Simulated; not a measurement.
Molecular dynamics of TiSi$_{16}$ (part 1 of 5)

System: TiSi$_{16}$ (defect cell, 17 atoms in the cell).
Method: DFT PBE, scalar-relativistic, plane waves, PAW, PAW set soft_1, no spin polarisation.

It belongs to a series of runs on one base structure; here: dynamics from the start. Figures and captions count atoms from 1; the log counts them from 0 in places.

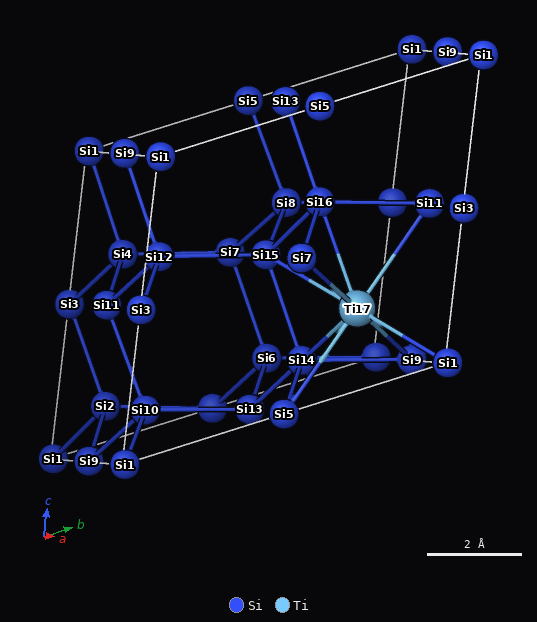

**Figure 1.** The starting structure (ball-and-stick view of the cell of the calculation, seen at an oblique angle; atoms are numbered from 1 in the order of the input). An atom can appear more than once, as a periodic image. Near neighbours in the periodic cell (some may lie outside the picture): Si has 4 Si at 2.27 to 2.40 Å and 1 Ti at 2.42 to 2.76 Å; Si has 4 Si at 2.27 to 2.34 Å; Ti has 10 Si at 2.42 to 2.76 Å.

Input
```yaml
crystal:
  lattice:
    - [0.0, 5.43, 5.43]
    - [5.43, 0.0, 5.43]
    - [5.43, 5.43, 0.0]
  atoms:
    - { symbol: Si, position: [0.00728635, 0.00734837, -0.00164369] }
    - { symbol: Si, position: [0.12710702, 0.12717054, 0.13176654] }
    - { symbol: Si, position: [0.0026886, 0.00275561, 0.50228005] }
    - { symbol: Si, position: [0.12617466, 0.12624509, 0.62573852] }
    - { symbol: Si, position: [0.00827281, 0.50011798, -0.00036702] }
    - { symbol: Si, position: [0.14144285, 0.62440941, 0.12390537] }
    - { symbol: Si, position: [0.00728812, 0.49885082, 0.50683905] }
    - { symbol: Si, position: [0.12711013, 0.63224044, 0.62668178] }
    - { symbol: Si, position: [0.50005415, 0.00833508, -0.00036339] }
    - { symbol: Si, position: [0.62434501, 0.14150458, 0.12391549] }
    - { symbol: Si, position: [0.4987798, 0.00735695, 0.50684586] }
    - { symbol: Si, position: [0.63217381, 0.12717715, 0.62668529] }
    - { symbol: Si, position: [0.50481841, 0.50488112, 0.00433643] }
    - { symbol: Si, position: [0.62567748, 0.62573599, 0.1252444] }
    - { symbol: Si, position: [0.50006207, 0.50012951, 0.50782294] }
    - { symbol: Si, position: [0.62434435, 0.62441887, 0.64097973] }
    - { symbol: Ti, position: [0.75428719, 0.75434838, 0.25385325] }
basis:
  ecutwfc: 420.0
kpoints:
  mp_grid: { grid: [2, 2, 2] }
hamiltonian:
  xc: pbe
  pseudopotentials: { kind: paw, paw: { folder: soft_1 } }
scf:
  occupations: { method: fermi_dirac, width: 0.05 }
  lower_state_search: "off"
md:
  timestep: 2
  n_steps: 150
  ensemble: nve
  temperature: 1800.0
  initial_velocities: maxwell_boltzmann
  seed: 230430
```

Hardware: 1 thread of Arm Neoverse V2, 24 GiB of memory available, shared host.

Launched with:
```bash
dft run input.yaml --threads 1 --pin off --max-ram 3072MiB --backend cpu --events-out ev --progress --plain --runs-dir out
```

The program's output
```
Warning: md: disabling space-group detection — thermal motion breaks the input geometry's symmetry, so no spatial operation reduces the k-mesh or symmetrises the density; time reversal is kept, so that k and −k are solved as one point where they differ and the mesh holds both, and exact exchange and, on two spinor components, a DFT+U term hold to it where the run has them: on two components no moment then forms, and a state that bears one, which a typed moment (crystal.atoms[].spin; refused beside efield: under a hybrid functional) reaches, can lie lower, under hf by electronvolts; crystal.symmetry.detect: false (a key that needs symmetry detection or time reversal refuses this as the deck is read) with time_reversal: false beside it drops time reversal too
Engine: dft, aarch64-unknown-linux-gnu
Pseudopotentials: kind: paw
Pseudopotential: Si, paw, valence charge 4, recommended cutoff 420 eV (normal), [file]
Pseudopotential: Ti, paw, valence charge 12, recommended cutoff 420 eV (normal), [file]
Functional definition: PBE
  parameter kappa = 0.804
  parameter beta = 0.06672455060314922
  exchange = pbe_x(kappa = kappa, mu = beta*pi^2/3)
  correlation = pbe_c(beta = beta)
Crystal: 17 atoms, lattice volume = 320.206 Å³
Basis set: ecut = 420 eV, 6231 PW (Γ), exchange–correlation on 108×108×108 points (8 copies of the dense FFT grid, shifted against one another)
Bands: 55, of which v1, the nominal top of the filled ones, is band 38 counted from 1 (37 counted from 0)
Symmetry: 1 space group operations
k-points: 8
Non-local potential: Si, projectors of the file, l = 0: 2, l = 1: 2, l = 2: 1
Non-local potential: Ti, projectors of the file, l = 0: 3, l = 1: 2, l = 2: 3, l = 3: 1
PAW form: soft (Blöchl's): semilocal exchange-correlation on the pseudo side does not see the compensation charge
PAW one-centre angular grid: Si, 110 points (default); XC on 64 Gauss nodes
PAW one-centre angular grid: Ti, 590 points (default); XC on 64 Gauss nodes
Initial density: superposition of atomic densities (chi_scale 0.1, normalization cell, long waves kept (reshape's long-wave potential 0.02 eV rms))
Initial wavefunctions: pseudopotential atomic-orbital guess
Functional: x = pbe(κ = 0.804, μ = 0.2195149727645171), c = pbe(β = 0.06672455060314922)
SCF iter   1: F=—  HF=-12676.490814 eV  |F-HF|=—  |Δ(HF+E_count)|=         —  Δρ=9.24e-2  dr2=7.23e1  ethr=3.10e-3  ⟨swp⟩=8.2  Hψ=2343  notcnv=0  defer=33
preconditioner: auto → Kerker (q_TF=auto, 2.147 Å⁻¹)  [metal: Δε(μ)=0.021 eV  Ē_g=7.554 eV  σ=0.050 eV  W_gap=0.10  n_scr=58 (ndim 8)  ℏωp=17.1 eV  f_vac=0.000  D(μ)=17.94/eV (n_scr^D=168)]
SCF iter   2: F=—  HF=-12672.184814 eV  |F-HF|=—  |Δ(HF+E_count)|=    4.31e0  Δρ=4.29e-2  dr2=1.72e1  ethr=3.10e-3  ⟨swp⟩=4.1  Hψ=985  notcnv=0  defer=46
SCF iter   3: F=—  HF=-12670.302061 eV  |F-HF|=—  |Δ(HF+E_count)|=    1.88e0  Δρ=8.29e-3  dr2=5.39e-1  ethr=3.10e-3  ⟨swp⟩=3.0  Hψ=775  notcnv=0  defer=46
SCF iter   4: F=—  HF=-12670.265683 eV  |F-HF|=—  |Δ(HF+E_count)|=   3.64e-2  Δρ=2.48e-3  dr2=3.61e-2  ethr=7.09e-4  ⟨swp⟩=4.6  Hψ=661  notcnv=0  defer=27
SCF iter   5: F=—  HF=-12670.274870 eV  |F-HF|=—  |Δ(HF+E_count)|=   9.19e-3  Δρ=5.50e-4  dr2=1.81e-3  ethr=4.75e-5  ⟨swp⟩=2.9  Hψ=756  notcnv=0  defer=27
SCF iter   6: F=—  HF=-12670.275712 eV  |F-HF|=—  |Δ(HF+E_count)|=   8.42e-4  Δρ=1.56e-4  dr2=1.50e-4  ethr=2.38e-6  ⟨swp⟩=2.0  Hψ=665  notcnv=0  defer=27
SCF iter   7: F=—  HF=-12670.275746 eV  |F-HF|=—  |Δ(HF+E_count)|=   3.33e-5  Δρ=5.36e-5  dr2=1.56e-5  ethr=1.97e-7  ⟨swp⟩=2.1  Hψ=662  notcnv=0  defer=27
SCF iter   8: F=—  HF=-12670.275654 eV  |F-HF|=—  |Δ(HF+E_count)|=   9.10e-5  Δρ=2.07e-5  dr2=2.05e-6  ethr=2.06e-8  ⟨swp⟩=2.9  Hψ=829  notcnv=0  defer=28
SCF iter   9: F=—  HF=-12670.275655 eV  |F-HF|=—  |Δ(HF+E_count)|=   7.09e-7  Δρ=5.19e-6  dr2=1.43e-7  ethr=2.70e-9  ⟨swp⟩=2.0  Hψ=725  notcnv=0  defer=27
SCF iter  10: F=-12670.275655 eV  HF=-12670.275655 eV  |F-HF|=2.20e-10  |Δ(HF+E_count)|=   6.77e-8  Δρ=9.95e-7  dr2=5.71e-9  ethr=2.24e-11  ⟨swp⟩=5.0  Hψ=1529  notcnv=0
SCF 1 converged in 10 iterations: F = -12670.275655 eV  dr2 = 5.71e-9
  greatest PAW one-centre occupation: 0.999 electrons in one spin orbital (limit 2), on the Ti atom at site 16 (counted from 0), in its partial waves of l = 0
md step     0: t =     0.00 fs  T =  1800.0 K  F+E_penalty+E_count = -12670.27565525 eV  E_kin = 3.722688 eV  conserved = -12666.55296728 eV  (10 SCF iters)
Initial density: handed on by an earlier stage of this run
Initial wavefunctions: those handed on with the density
iter 1 solved again at ethr=4.17e-5 eV; its pass at ethr=3.10e-3 eV (dr2=3.17e-2 eV) is discarded
SCF iter   1: F=—  HF=-12670.223602 eV  |F-HF|=—  |Δ(HF+E_count)|=         —  Δρ=2.61e-3  dr2=3.64e-2  ethr=4.17e-5  ⟨swp⟩=3.5  Hψ=2394  notcnv=0
preconditioner: auto → Kerker (q_TF=auto, 2.147 Å⁻¹)  [metal: Δε(μ)=0.052 eV  Ē_g=7.571 eV  σ=0.050 eV  W_gap=0.25  n_scr=58 (ndim 8)  ℏωp=17.1 eV  f_vac=0.000  D(μ)=13.00/eV (n_scr^D=112)]
SCF iter   2: F=—  HF=-12670.217700 eV  |F-HF|=—  |Δ(HF+E_count)|=   5.90e-3  Δρ=1.45e-3  dr2=1.20e-2  ethr=4.17e-5  ⟨swp⟩=1.0  Hψ=440  notcnv=0
SCF iter   3: F=—  HF=-12670.215119 eV  |F-HF|=—  |Δ(HF+E_count)|=   2.58e-3  Δρ=1.47e-4  dr2=8.80e-5  ethr=1.58e-5  ⟨swp⟩=2.2  Hψ=599  notcnv=0
SCF iter   4: F=—  HF=-12670.215083 eV  |F-HF|=—  |Δ(HF+E_count)|=   3.64e-5  Δρ=5.38e-5  dr2=1.75e-5  ethr=1.16e-7  ⟨swp⟩=2.0  Hψ=732  notcnv=0
SCF iter   5: F=—  HF=-12670.215083 eV  |F-HF|=—  |Δ(HF+E_count)|=   2.76e-7  Δρ=1.25e-5  dr2=1.38e-6  ethr=2.31e-8  ⟨swp⟩=2.2  Hψ=697  notcnv=0
SCF iter   6: F=—  HF=-12670.215042 eV  |F-HF|=—  |Δ(HF+E_count)|=   4.04e-5  Δρ=5.24e-6  dr2=1.68e-7  ethr=1.82e-9  ⟨swp⟩=2.5  Hψ=747  notcnv=0
SCF iter   7: F=-12670.215042 eV  HF=-12670.215042 eV  |F-HF|=1.15e-9  |Δ(HF+E_count)|=   3.52e-8  Δρ=1.30e-6  dr2=6.55e-9  ethr=2.24e-11  ⟨swp⟩=3.0  Hψ=1834  notcnv=0
SCF 2 converged in 7 iterations: F = -12670.215042 eV  dr2 = 6.55e-9
md step     1: t =     2.00 fs  T =  1770.8 K  F+E_penalty+E_count = -12670.21504229 eV  E_kin = 3.662270 eV  conserved = -12666.55277246 eV  (7 SCF iters)
[... from here on the SCF iterations and repeated set-up lines of each step are left out, up to the last step ...]
md step     2: t =     4.00 fs  T =  1685.0 K  F+E_penalty+E_count = -12670.03661836 eV  E_kin = 3.484782 eV  conserved = -12666.55183648 eV  (7 SCF iters)
md step     3: t =     6.00 fs  T =  1550.3 K  F+E_penalty+E_count = -12669.75634842 eV  E_kin = 3.206169 eV  conserved = -12666.55017929 eV  (7 SCF iters)
md step     4: t =     8.00 fs  T =  1379.8 K  F+E_penalty+E_count = -12669.40158020 eV  E_kin = 2.853658 eV  conserved = -12666.54792220 eV  (7 SCF iters)
md step     5: t =    10.00 fs  T =  1191.1 K  F+E_penalty+E_count = -12669.00879529 eV  E_kin = 2.463448 eV  conserved = -12666.54534748 eV  (5 SCF iters)
md step     6: t =    12.00 fs  T =  1004.0 K  F+E_penalty+E_count = -12668.61923905 eV  E_kin = 2.076423 eV  conserved = -12666.54281571 eV  (5 SCF iters)
md step     7: t =    14.00 fs  T =   837.8 K  F+E_penalty+E_count = -12668.27337290 eV  E_kin = 1.732691 eV  conserved = -12666.54068154 eV  (5 SCF iters)
md step     8: t =    16.00 fs  T =   708.7 K  F+E_penalty+E_count = -12668.00509560 eV  E_kin = 1.465787 eV  conserved = -12666.53930862 eV  (4 SCF iters)
md step     9: t =    18.00 fs  T =   627.2 K  F+E_penalty+E_count = -12667.83609053 eV  E_kin = 1.297128 eV  conserved = -12666.53896206 eV  (4 SCF iters)
md step    10: t =    20.00 fs  T =   595.8 K  F+E_penalty+E_count = -12667.77190582 eV  E_kin = 1.232248 eV  conserved = -12666.53965815 eV  (7 SCF iters)
md step    11: t =    22.00 fs  T =   609.6 K  F+E_penalty+E_count = -12667.80178427 eV  E_kin = 1.260657 eV  conserved = -12666.54112680 eV  (4 SCF iters)
md step    12: t =    24.00 fs  T =   657.5 K  F+E_penalty+E_count = -12667.90275115 eV  E_kin = 1.359839 eV  conserved = -12666.54291228 eV  (4 SCF iters)
md step    13: t =    26.00 fs  T =   726.2 K  F+E_penalty+E_count = -12668.04645772 eV  E_kin = 1.501892 eV  conserved = -12666.54456524 eV  (4 SCF iters)
md step    14: t =    28.00 fs  T =   802.7 K  F+E_penalty+E_count = -12668.20599692 eV  E_kin = 1.660179 eV  conserved = -12666.54581768 eV  (4 SCF iters)
md step    15: t =    30.00 fs  T =   876.9 K  F+E_penalty+E_count = -12668.36021858 eV  E_kin = 1.813596 eV  conserved = -12666.54662297 eV  (4 SCF iters)
md step    16: t =    32.00 fs  T =   941.8 K  F+E_penalty+E_count = -12668.49490984 eV  E_kin = 1.947865 eV  conserved = -12666.54704528 eV  (5 SCF iters)
md step    17: t =    34.00 fs  T =   993.6 K  F+E_penalty+E_count = -12668.60211160 eV  E_kin = 2.054965 eV  conserved = -12666.54714671 eV  (4 SCF iters)
md step    18: t =    36.00 fs  T =  1030.9 K  F+E_penalty+E_count = -12668.67907276 eV  E_kin = 2.132081 eV  conserved = -12666.54699179 eV  (4 SCF iters)
md step    19: t =    38.00 fs  T =  1054.3 K  F+E_penalty+E_count = -12668.72712091 eV  E_kin = 2.180452 eV  conserved = -12666.54666874 eV  (4 SCF iters)
md step    20: t =    40.00 fs  T =  1065.7 K  F+E_penalty+E_count = -12668.75029916 eV  E_kin = 2.204030 eV  conserved = -12666.54626887 eV  (7 SCF iters)
md step    21: t =    42.00 fs  T =  1067.7 K  F+E_penalty+E_count = -12668.75396862 eV  E_kin = 2.208096 eV  conserved = -12666.54587232 eV  (4 SCF iters)
md step    22: t =    44.00 fs  T =  1062.8 K  F+E_penalty+E_count = -12668.74356199 eV  E_kin = 2.198019 eV  conserved = -12666.54554293 eV  (3 SCF iters)
md step    23: t =    46.00 fs  T =  1053.2 K  F+E_penalty+E_count = -12668.72359371 eV  E_kin = 2.178272 eV  conserved = -12666.54532219 eV  (4 SCF iters)
md step    24: t =    48.00 fs  T =  1040.4 K  F+E_penalty+E_count = -12668.69700612 eV  E_kin = 2.151775 eV  conserved = -12666.54523108 eV  (4 SCF iters)
md step    25: t =    50.00 fs  T =  1024.9 K  F+E_penalty+E_count = -12668.66486136 eV  E_kin = 2.119592 eV  conserved = -12666.54526982 eV  (4 SCF iters)
md step    26: t =    52.00 fs  T =  1006.2 K  F+E_penalty+E_count = -12668.62636240 eV  E_kin = 2.080946 eV  conserved = -12666.54541590 eV  (4 SCF iters)
md step    27: t =    54.00 fs  T =   983.3 K  F+E_penalty+E_count = -12668.57918879 eV  E_kin = 2.033560 eV  conserved = -12666.54562915 eV  (4 SCF iters)
md step    28: t =    56.00 fs  T =   954.6 K  F+E_penalty+E_count = -12668.52012469 eV  E_kin = 1.974280 eV  conserved = -12666.54584483 eV  (4 SCF iters)
md step    29: t =    58.00 fs  T =   918.7 K  F+E_penalty+E_count = -12668.44598902 eV  E_kin = 1.899997 eV  conserved = -12666.54599166 eV  (4 SCF iters)
md step    30: t =    60.00 fs  T =   874.5 K  F+E_penalty+E_count = -12668.35463818 eV  E_kin = 1.808614 eV  conserved = -12666.54602369 eV  (7 SCF iters)
md step    31: t =    62.00 fs  T =   821.9 K  F+E_penalty+E_count = -12668.24570337 eV  E_kin = 1.699790 eV  conserved = -12666.54591356 eV  (4 SCF iters)
md step    32: t =    64.00 fs  T =   761.8 K  F+E_penalty+E_count = -12668.12106791 eV  E_kin = 1.575424 eV  conserved = -12666.54564414 eV  (4 SCF iters)
md step    33: t =    66.00 fs  T =   696.2 K  F+E_penalty+E_count = -12667.98514049 eV  E_kin = 1.439923 eV  conserved = -12666.54521748 eV  (4 SCF iters)
md step    34: t =    68.00 fs  T =   628.6 K  F+E_penalty+E_count = -12667.84479726 eV  E_kin = 1.300132 eV  conserved = -12666.54466511 eV  (4 SCF iters)
md step    35: t =    70.00 fs  T =   563.2 K  F+E_penalty+E_count = -12667.70887421 eV  E_kin = 1.164826 eV  conserved = -12666.54404858 eV  (3 SCF iters)
md step    36: t =    72.00 fs  T =   504.7 K  F+E_penalty+E_count = -12667.58719496 eV  E_kin = 1.043741 eV  conserved = -12666.54345354 eV  (3 SCF iters)
md step    37: t =    74.00 fs  T =   457.5 K  F+E_penalty+E_count = -12667.48923947 eV  E_kin = 0.946265 eV  conserved = -12666.54297447 eV  (4 SCF iters)
md step    38: t =    76.00 fs  T =   425.5 K  F+E_penalty+E_count = -12667.42269295 eV  E_kin = 0.880003 eV  conserved = -12666.54269016 eV  (3 SCF iters)
md step    39: t =    78.00 fs  T =   410.8 K  F+E_penalty+E_count = -12667.39223454 eV  E_kin = 0.849596 eV  conserved = -12666.54263872 eV  (4 SCF iters)
md step    40: t =    80.00 fs  T =   414.0 K  F+E_penalty+E_count = -12667.39894396 eV  E_kin = 0.856141 eV  conserved = -12666.54280257 eV  (7 SCF iters)
md step    41: t =    82.00 fs  T =   433.9 K  F+E_penalty+E_count = -12667.44054981 eV  E_kin = 0.897440 eV  conserved = -12666.54310993 eV  (3 SCF iters)
md step    42: t =    84.00 fs  T =   468.5 K  F+E_penalty+E_count = -12667.51244605 eV  E_kin = 0.968976 eV  conserved = -12666.54347002 eV  (3 SCF iters)
md step    43: t =    86.00 fs  T =   515.1 K  F+E_penalty+E_count = -12667.60908257 eV  E_kin = 1.065280 eV  conserved = -12666.54380252 eV  (4 SCF iters)
md step    44: t =    88.00 fs  T =   571.1 K  F+E_penalty+E_count = -12667.72514795 eV  E_kin = 1.181076 eV  conserved = -12666.54407221 eV  (3 SCF iters)
md step    45: t =    90.00 fs  T =   634.2 K  F+E_penalty+E_count = -12667.85602398 eV  E_kin = 1.311709 eV  conserved = -12666.54431537 eV  (3 SCF iters)
md step    46: t =    92.00 fs  T =   702.4 K  F+E_penalty+E_count = -12667.99730273 eV  E_kin = 1.452687 eV  conserved = -12666.54461586 eV  (3 SCF iters)
md step    47: t =    94.00 fs  T =   772.9 K  F+E_penalty+E_count = -12668.14360822 eV  E_kin = 1.598544 eV  conserved = -12666.54506387 eV  (3 SCF iters)
md step    48: t =    96.00 fs  T =   842.1 K  F+E_penalty+E_count = -12668.28735235 eV  E_kin = 1.741652 eV  conserved = -12666.54570020 eV  (4 SCF iters)
md step    49: t =    98.00 fs  T =   905.0 K  F+E_penalty+E_count = -12668.41825181 eV  E_kin = 1.871784 eV  conserved = -12666.54646793 eV  (4 SCF iters)
md step    50: t =   100.00 fs  T =   956.0 K  F+E_penalty+E_count = -12668.52426606 eV  E_kin = 1.977058 eV  conserved = -12666.54720837 eV  (7 SCF iters)
md step    51: t =   102.00 fs  T =   989.4 K  F+E_penalty+E_count = -12668.59396369 eV  E_kin = 2.046242 eV  conserved = -12666.54772135 eV  (4 SCF iters)
md step    52: t =   104.00 fs  T =  1001.7 K  F+E_penalty+E_count = -12668.61944404 eV  E_kin = 2.071588 eV  conserved = -12666.54785560 eV  (4 SCF iters)
md step    53: t =   106.00 fs  T =   991.7 K  F+E_penalty+E_count = -12668.59856661 eV  E_kin = 2.050999 eV  conserved = -12666.54756783 eV  (3 SCF iters)
md step    54: t =   108.00 fs  T =   961.6 K  F+E_penalty+E_count = -12668.53564137 eV  E_kin = 1.988716 eV  conserved = -12666.54692576 eV  (4 SCF iters)
md step    55: t =   110.00 fs  T =   916.0 K  F+E_penalty+E_count = -12668.44044819 eV  E_kin = 1.894368 eV  conserved = -12666.54607978 eV  (4 SCF iters)
md step    56: t =   112.00 fs  T =   861.1 K  F+E_penalty+E_count = -12668.32605834 eV  E_kin = 1.780854 eV  conserved = -12666.54520455 eV  (4 SCF iters)
md step    57: t =   114.00 fs  T =   803.6 K  F+E_penalty+E_count = -12668.20637294 eV  E_kin = 1.661970 eV  conserved = -12666.54440290 eV  (4 SCF iters)
md step    58: t =   116.00 fs  T =   749.9 K  F+E_penalty+E_count = -12668.09452351 eV  E_kin = 1.550840 eV  conserved = -12666.54368334 eV  (4 SCF iters)
md step    59: t =   118.00 fs  T =   705.6 K  F+E_penalty+E_count = -12668.00238423 eV  E_kin = 1.459328 eV  conserved = -12666.54305671 eV  (4 SCF iters)
md step    60: t =   120.00 fs  T =   675.7 K  F+E_penalty+E_count = -12667.94014867 eV  E_kin = 1.397552 eV  conserved = -12666.54259645 eV  (7 SCF iters)
md step    61: t =   122.00 fs  T =   663.7 K  F+E_penalty+E_count = -12667.91516098 eV  E_kin = 1.372740 eV  conserved = -12666.54242078 eV  (4 SCF iters)
md step    62: t =   124.00 fs  T =   670.9 K  F+E_penalty+E_count = -12667.93017786 eV  E_kin = 1.387547 eV  conserved = -12666.54263063 eV  (4 SCF iters)
md step    63: t =   126.00 fs  T =   695.6 K  F+E_penalty+E_count = -12667.98194006 eV  E_kin = 1.438706 eV  conserved = -12666.54323421 eV  (4 SCF iters)
md step    64: t =   128.00 fs  T =   733.5 K  F+E_penalty+E_count = -12668.06110186 eV  E_kin = 1.516996 eV  conserved = -12666.54410624 eV  (4 SCF iters)
md step    65: t =   130.00 fs  T =   778.0 K  F+E_penalty+E_count = -12668.15409941 eV  E_kin = 1.609081 eV  conserved = -12666.54501879 eV  (4 SCF iters)
md step    66: t =   132.00 fs  T =   822.4 K  F+E_penalty+E_count = -12668.24653905 eV  E_kin = 1.700806 eV  conserved = -12666.54573353 eV  (4 SCF iters)
md step    67: t =   134.00 fs  T =   861.0 K  F+E_penalty+E_count = -12668.32674466 eV  E_kin = 1.780636 eV  conserved = -12666.54610898 eV  (4 SCF iters)
md step    68: t =   136.00 fs  T =   890.6 K  F+E_penalty+E_count = -12668.38796094 eV  E_kin = 1.841817 eV  conserved = -12666.54614357 eV  (4 SCF iters)
md step    69: t =   138.00 fs  T =   910.3 K  F+E_penalty+E_count = -12668.42862283 eV  E_kin = 1.882700 eV  conserved = -12666.54592307 eV  (4 SCF iters)
```

Run time: the PBE dynamics run behind this (17 atoms in its input) took 11 min on one thread of Arm Neoverse V2. The machine was shared, and the program was a development build.
